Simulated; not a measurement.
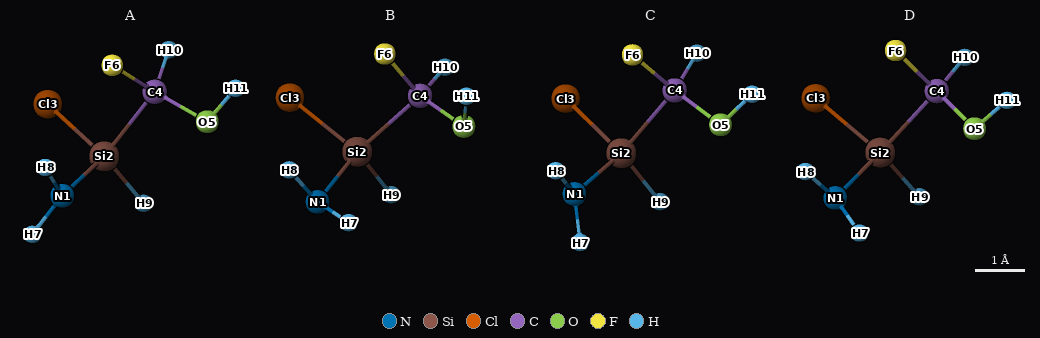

4 geometries from one relaxation of CH5ClFNOSi (coarse preliminary run), in shuffled order. A ball-and-stick model, seen from a free direction.

The start comes from a force field.

Level of theory: RKS PBE-D4/def2-SVP. Settings: force threshold 0.03 eV/Å; at most 200 steps.

**Put them in the order of the run, from the start to the converged end.**

B, D, C, A. They are steps 0, 4, 13, 22, at +18.7 kcal/mol, +2.49 kcal/mol, +1.33 kcal/mol relative to the last. The energy falls by 18.7 kcal/mol in 19 accepted moves (22 points after the start). The largest force component goes from 3.8 to 0.014 eV/Å. The line search rejected the trial steps at points 7, 16, 21 of the run, counted from 0. The atom that moves furthest after the best rigid fit is H7 (1.31 Å). By element the largest moves are H 1.31 Å, Cl 0.49 Å, F 0.46 Å, N 0.28 Å, C 0.23 Å, O 0.18 Å. Near-neighbour distances that change, for instance: C4–H10 1.027 → 1.117 Å, C4–O5 1.428 → 1.380 Å, Si2–Cl3 2.062 → 2.106 Å, N1–H8 1.064 → 1.024 Å. Among the angles between lasting bonds that change: Si2–N1–H7 109.9° → 122.4°, Si2–N1–H8 104.0° → 116.4°, N1–Si2–C4 115.8° → 104.4°. Among other motions, groups turn about C4–O5 by about 50°, Si2–C4 by about 25°. Cost: 38 s on 4 threads of Arm Neoverse V2 (shared host).
